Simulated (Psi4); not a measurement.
# Energy and gradient calculation of CH₆In

System: CH₆In, multiplicity 2.
Method: BLYP/def2-SVP, UKS (Psi4 1.11).

The run did not end well. The geometry comes from this level: GFN1-xTB.

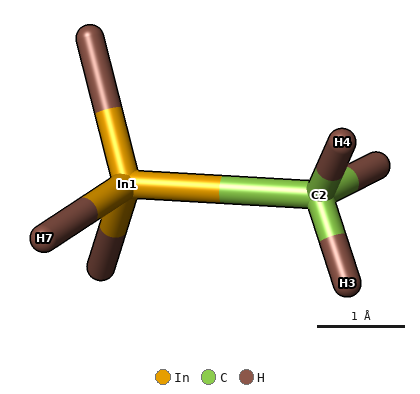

The input geometry (stick view, seen at a tilt; atoms are numbered from 1 in the order of the input). Sticks mark near contacts. Bond lengths as drawn: C–H 1.10 Å, C–In 2.29 Å and H–In 1.76 Å.

## The input (job.inp)
```
memory 1.6 GB

molecule m {
  0 2
  In    -0.001350     0.004040    -1.090270
  C      0.001900    -0.004620     1.198730
  H     -1.006230     0.050170     1.635270
  H      0.555220     0.839750     1.635590
  H      0.458590    -0.907510     1.631170
  H      1.663550    -0.013990    -1.671780
  H     -0.817460     1.457620    -1.665590
  H     -0.854210    -1.425450    -1.673120
  units angstrom
  symmetry c1
  no_reorient
  no_com
}

set basis def2-SVP
set reference uks
set puream true
set e_convergence 1e-09
set d_convergence 1e-06
set scf_type pk
set dft_radial_points 99
set dft_spherical_points 590
set maxiter 100
set soscf true
set soscf_start_convergence 0.001

result, w = gradient('blyp', return_wfn=True)
oeprop(w, 'WIBERG_LOWDIN_INDICES', 'LOWDIN_CHARGES', 'MAYER_INDICES', title='BLYP')
```

Launch command:
```bash
psi4 -n 1 job.inp job.out
```

## The program's output
```
Psi4 1.11 release

gradient() will perform analytic gradient computation.

   => Loading Basis Set <=

    Name: DEF2-SVP
    Role: ORBITAL
    Keyword: BASIS

    !!!  WARNING: ECP capability is in beta. Please check occupations closely.  !!!

         ---------------------------------------------------------
                                   SCF
                              UKS Reference
                        1 Threads,   1525 MiB Core
         ---------------------------------------------------------

  ==> Geometry <==

    Molecular point group: c1
    Full point group: C1

    Geometry (in Angstrom), charge = 0, multiplicity = 2:

       Center              X                  Y                   Z               Mass
    ------------   -----------------  -----------------  -----------------  -----------------
         IN          -0.001350000000     0.004040000000    -1.090270000000   114.903878776000
         C            0.001900000000    -0.004620000000     1.198730000000    12.000000000000
         H           -1.006230000000     0.050170000000     1.635270000000     1.007825032230
         H            0.555220000000     0.839750000000     1.635590000000     1.007825032230
         H            0.458590000000    -0.907510000000     1.631170000000     1.007825032230
         H            1.663550000000    -0.013990000000    -1.671780000000     1.007825032230
         H           -0.817460000000     1.457620000000    -1.665590000000     1.007825032230
         H           -0.854210000000    -1.425450000000    -1.673120000000     1.007825032230

  Running in c1 symmetry.

  Rotational constants: A =      1.46929  B =      0.09574  C =      0.09574 [cm^-1]
  Rotational constants: A =  44048.32384  B =   2870.34355  C =   2870.18175 [MHz]
  Nuclear repulsion =   73.746356879251891

  Charge       = 0
  Multiplicity = 2
  Electrons    = 33
  Nalpha       = 17
  Nbeta        = 16

  ==> Algorithm <==

  SCF Algorithm Type is PK.
  DIIS enabled.
  MOM disabled.
  Fractional occupation disabled.
  Guess Type is SAD.
  Energy threshold   = 1.00e-09
  Density threshold  = 1.00e-06
  Integral threshold = 1.00e-12

  ==> Primary Basis <==

  Basis Set: DEF2-SVP
    Blend: DEF2-SVP
    Number of shells: 34
    Number of basis functions: 70
    Number of Cartesian functions: 73
    Spherical Harmonics?: true
    Max angular momentum: 2

  Core potential: DEF2-SVP
    Number of shells: 4
    Number of ECP primitives: 18
    Number of ECP core electrons: 28
    Max angular momentum: 3

  ==> DFT Potential <==

   => LibXC <=

    Version 7.1.2

   => Composite Functional: BLYP <=

    BLYP GGA Exchange-Correlation Functional

    Deriv               =              1
    GGA                 =           TRUE
    Meta                =          FALSE

    Exchange Hybrid     =          FALSE
    MP2 Hybrid          =          FALSE

   => Exchange Functionals <=

    1.0000     XC_GGA_X_B88

   => Correlation Functionals <=

    1.0000     XC_GGA_C_LYP

   => LibXC Density Thresholds  <==

    XC_GGA_C_LYP:  1.00E-14
    XC_GGA_X_B88:  1.00E-15

   => Molecular Quadrature <=

    Radial Scheme          =       TREUTLER
    Pruning Scheme         =           NONE
    Nuclear Scheme         =       TREUTLER

    Blocking Scheme        =         OCTREE
    BS radius alpha        =              1
    Pruning alpha          =              1
    Radial Points          =             99
    Spherical Points       =            590
    Total Points           =         445624
    Total Blocks           =           3211
    Max Points             =            256
    Max Functions          =             70
    Weights Tolerance      =       1.00E-15

  ==> Integral Setup <==

  Using in-core PK algorithm.
   Calculation information:
      Number of atoms:                   8
      Number of AO shells:              34
      Number of primitives:             65
      Number of atomic orbitals:        73
      Number of basis functions:        70

      Integral cutoff                 1.00e-12
      Number of threads:                 1

  Performing in-core PK
  Using 6177710 doubles for integral storage.
  We computed 174501 shell quartets total.
  Whereas there are 177310 unique shell quartets.

  ==> DiskJK: Disk-Based J/K Matrices <==

    J tasked:                  Yes
    K tasked:                   No
    wK tasked:                  No
    Memory [MiB]:              383
    Schwarz Cutoff:          1E-12

  Cached 100.0% of DFT collocation blocks in 0.743 [GiB].

  Minimum eigenvalue in the overlap matrix is 1.4578167284E-02.
  Reciprocal condition number of the overlap matrix is 2.8301822146E-03.
    Using symmetric orthogonalization.

  ==> Pre-Iterations <==

  SCF Guess: Superposition of Atomic Densities via on-the-fly atomic UHF (no occupation information).

   -------------------------
    Irrep   Nso     Nmo
   -------------------------
     A         70      70
   -------------------------
    Total      70      70
   -------------------------

  ==> Iterations <==

                        Total Energy        Delta E     RMS |[F,P]|

   @UKS iter SAD:  -230.44778608865201   -2.30448e+02   0.00000e+00
   @UKS iter   1:  -231.10390128385322   -6.56115e-01   1.26781e-02 DIIS/ADIIS
   @UKS iter   2:  -229.97258083817792    1.13132e+00   1.90985e-02 DIIS/ADIIS
   @UKS iter   3:  -231.50869227975517   -1.53611e+00   3.13180e-03 DIIS/ADIIS
   @UKS iter   4:  -231.47423668127789    3.44556e-02   4.51620e-03 DIIS/ADIIS
   @UKS iter   5:  -231.54397405058859   -6.97374e-02   2.51300e-03 DIIS/ADIIS
   @UKS iter   6:  -231.52786740531337    1.61066e-02   2.57715e-03 DIIS/ADIIS
   @UKS iter   7:  -231.56174904055067   -3.38816e-02   1.63119e-03 DIIS/ADIIS
   @UKS iter   8:  -231.52430601057887    3.74430e-02   2.71502e-03 DIIS/ADIIS
   @UKS iter   9:  -231.56326485509638   -3.89588e-02   1.53826e-03 DIIS/ADIIS
[... 81 lines of further cycles ...]
   @UKS iter  91:  -231.55012522059209   -1.83979e-02   2.21355e-03 DIIS/ADIIS
   @UKS iter  92:  -231.55917225103434   -9.04703e-03   1.79004e-03 DIIS/ADIIS
   @UKS iter  93:  -231.53023488293999    2.89374e-02   2.59757e-03 DIIS/ADIIS
   @UKS iter  94:  -231.53169823348225   -1.46335e-03   2.53918e-03 DIIS/ADIIS
   @UKS iter  95:  -231.53447184316929   -2.77361e-03   2.44140e-03 DIIS/ADIIS
   @UKS iter  96:  -231.53405239622128    4.19447e-04   2.48548e-03 DIIS/ADIIS
   @UKS iter  97:  -231.52879478813944    5.25761e-03   2.61195e-03 DIIS/ADIIS
   @UKS iter  98:  -231.52798994490868    8.04843e-04   2.62259e-03 DIIS/ADIIS
   @UKS iter  99:  -231.56144460264130   -3.34547e-02   1.66861e-03 DIIS/ADIIS
   @UKS iter 100:  -231.54780710726627    1.36375e-02   1.93773e-03 DIIS/ADIIS

PsiException: Could not converge SCF iterations in 100 iterations.

  Failed to converge.

psi4.driver.p4util.exceptions.SCFConvergenceError: Could not converge SCF iterations in 100 iterations.

Printing out the relevant lines from the Psithon --> Python processed input file:
    core.set_global_option("DFT_RADIAL_POINTS", 99)
    core.set_global_option("DFT_SPHERICAL_POINTS", 590)
    core.set_global_option("MAXITER", 100)
    core.set_global_option("SOSCF", "true")
    core.set_global_option("SOSCF_START_CONVERGENCE", 0.001)
--> result, w = gradient('blyp', return_wfn=True)
    oeprop(w, 'WIBERG_LOWDIN_INDICES', 'LOWDIN_CHARGES', 'MAYER_INDICES', title='BLYP')

!-------------------------------------------------------!
!                                                       !
!  Could not converge SCF iterations in 100 iterations. !
!                                                       !
!-------------------------------------------------------!

    Psi4 run time: 0:01:18.86
```

## What the run reported

```tsv
quantity	value
outcome	not converged
hardware	1 thread of Intel Xeon (Granite Rapids), 64 GiB of memory available, shared host
wall time	80 s
peak memory	1.1 GiB
```

The run did not converge: “Could not converge SCF iterations in 100 iterations.” Its last values aren't those of a finished run.
